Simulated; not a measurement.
The input:

```
crystal:
  lattice:
    - [3.7631664347, 0.0, 0.0]
    - [-1.8815832173, 3.2589977311, 0.0]
    - [0.0, 0.0, 9.4336490096]
  atoms:
    - { symbol: Ca, position: [0.0, 0.0, 0.5] }
    - { symbol: Pd, position: [0.0, 0.0, 0.0] }
    - { symbol: S, position: [0.0, 0.0, 0.2313808849] }
    - { symbol: S, position: [0.0, 0.0, 0.7686191151] }
basis:
  ecutwfc: 420
kpoints:
  mp_grid: { grid: [12, 12, 6] }
  band_path:
    path:
      - [[0.0, 0.0, 0.0], [0.5, 0.0, 0.0], [0.33333333, 0.33333333, 0.0], [0.0, 0.0, 0.0], [0.0, 0.0, 0.5], [0.5, 0.0, 0.5], [0.33333333, 0.33333333, 0.5], [0.0, 0.0, 0.5]]
      - [[0.5, 0.0, 0.5], [0.5, 0.0, 0.0]]
      - [[0.33333333, 0.33333333, 0.5], [0.33333333, 0.33333333, 0.0]]
    npoints: 14
hamiltonian:
  xc: pbe
scf:
  occupations: { method: gaussian, width: 0.1 }
  n_extra_bands: 10
output:
  forces: true
  stress: true
  eigenvalues: true
  populations: true
  dos: { projected: true, de: 0.02, nscf_kmesh: { grid: [15, 15, 8] } }
  bader: true
  write_density: true
  write_potential: true
  elf: true
  volumetric_format: npy
```

Command:
```bash
dft run input.yaml --threads 1 --pin off --max-ram 2048MiB --backend cpu --events-out ev --progress --plain --runs-dir out
```

Predict the main features of the band structure and density of states. The path is Γ–M–K–Γ–A–L–H–A|L–M|H–K.

A metal: 2 bands cross the Fermi level along this path. The last band that the electron count would fill rises to 0.30 eV above the Fermi level between L and H, leaving holes there, and the next band dips to 0.20 eV below it between K and Γ, holding electrons: an overlap of 0.50 eV. At Γ the nearest levels lie 0.14 eV below and 0.63 eV above the Fermi level. The density of states at the Fermi level is about 3.5 per eV and cell (mean within 0.25 eV), or 0.86 per atom.

The structure is an invented one, so it need not be a known or stable phase.

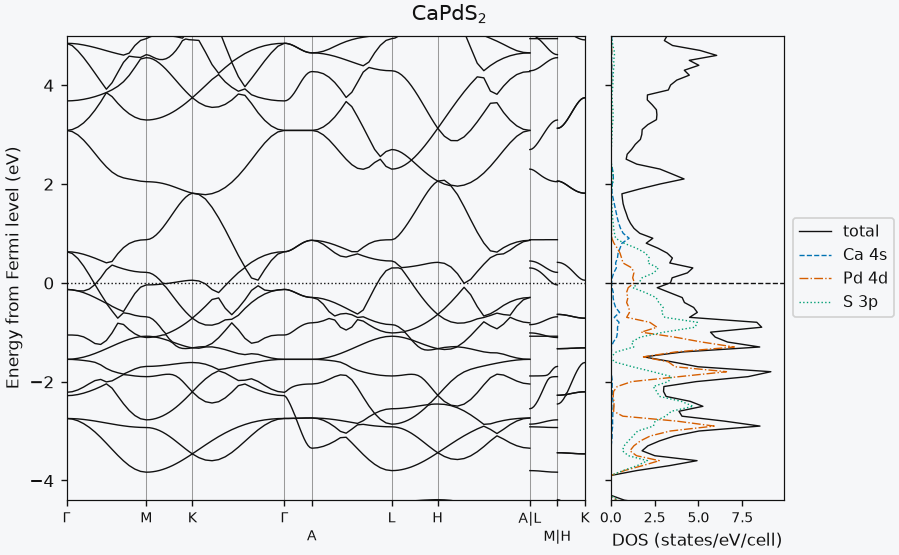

Band structure and density of states. Energies are counted from the Fermi level. The partial curves are projected on Löwdin-orthogonalised atomic shells; they sum to less than the total at higher energies, where shells without a projector contribute.

Time and hardware: the PBE single point behind this (4 atoms in its input) needed 64 s on one thread of Arm Neoverse V2, with a peak memory of 0.55 GiB. The host was shared with other jobs. The program was a development build.
